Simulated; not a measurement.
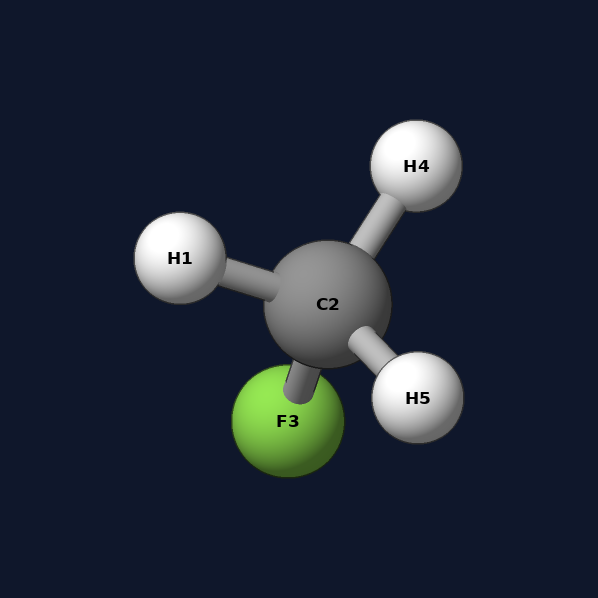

The questions are on Mulliken charges. The computed structure is the end point of a PBE0-D4/def2-TZVP optimisation. Properties computed with RKS PBE0-D4/def2-TZVP.

Give the Mulliken charges atom by atom.

```json
{"atom": "H1", "value (e)": "0.12"}
{"atom": "C2", "value (e)": "−0.12"}
{"atom": "F3", "value (e)": "−0.24"}
{"atom": "H4", "value (e)": "0.12"}
{"atom": "H5", "value (e)": "0.12"}
```

Mulliken values depend strongly on the basis set and can even reverse the polarity of a bond.

Timing: the PBE0-D4/def2-TZVP relaxation behind this (5 atoms in its input) took 1.1 s (wall time) on 8 threads of Arm Neoverse V1. The host was shared with other jobs. The program was a development build.
